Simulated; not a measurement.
```xyz
6
Lattice="6.2056 0.0000 0.0000 -3.1028 5.3742 0.0000 0.0000 0.0000 3.8932" Properties=species:S:1:pos:R:3 pbc="T T T"
Cs    0.0000    0.0000    0.0000
Zn    3.1028    1.7914    0.0000
Zn   -1.5491    2.6884    1.9466
Zn    1.5491    2.6884    1.9466
Zn    0.0000    5.3715    1.9466
Mo    0.0000    3.5828    0.0000
```

Space group P-6m2; a structure generated by program, which may or may not match a known phase; spin-polarised.

All numbers below come from DFT PBE, scalar-relativistic, plane waves, PAW.

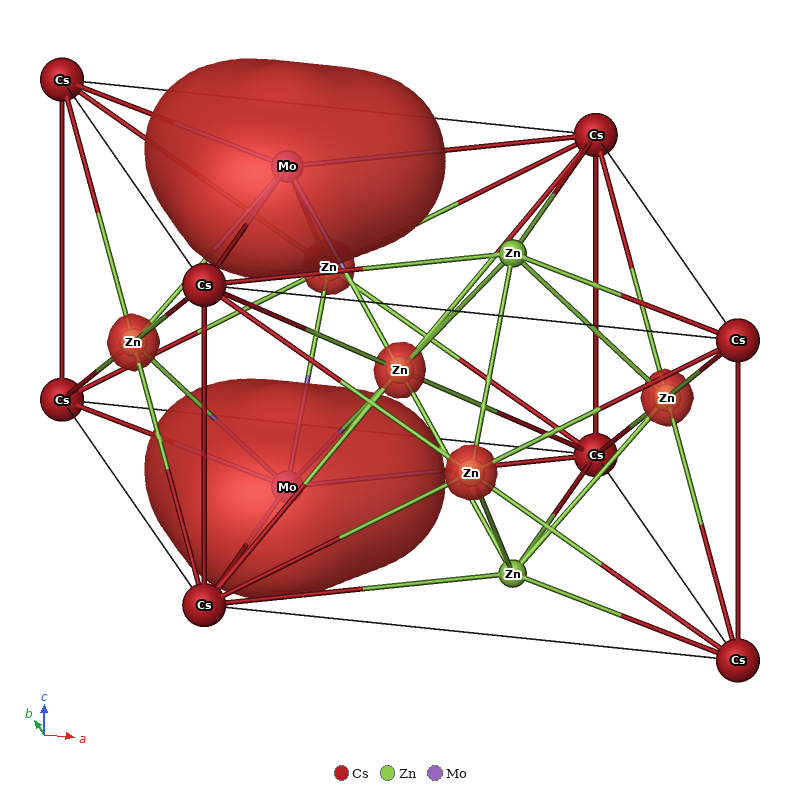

CsZn$_{4}$Mo. Isosurface of the magnetisation density (up minus down) at +0.015 e/Å³ (red), seen at an oblique angle. Sticks mark near contacts.

Core electrons are frozen (PAW), and the valence fields are smoothed inside the atomic spheres.

Where is the spin, and how is it ordered?

Answer. The largest spin moments sit on Mo: +0.7 μB in one cell of 6 atoms: parallel main moments, as they must be, since the calculation's own cell holds one magnetic site. The cell of the calculation (6 atoms) carries 0.9 μB of net spin moment.

Time and hardware: the PBE cell relaxation behind this (6 atoms in its input) took 17 min on one thread of Arm Neoverse N1, with a peak memory of 0.69 GiB. Launch command: `dft run input.yaml --threads 1 --pin off --max-ram 2560MiB --backend cpu --events-out ev --progress --plain --runs-dir out`. The host was shared, and the program was a development build.
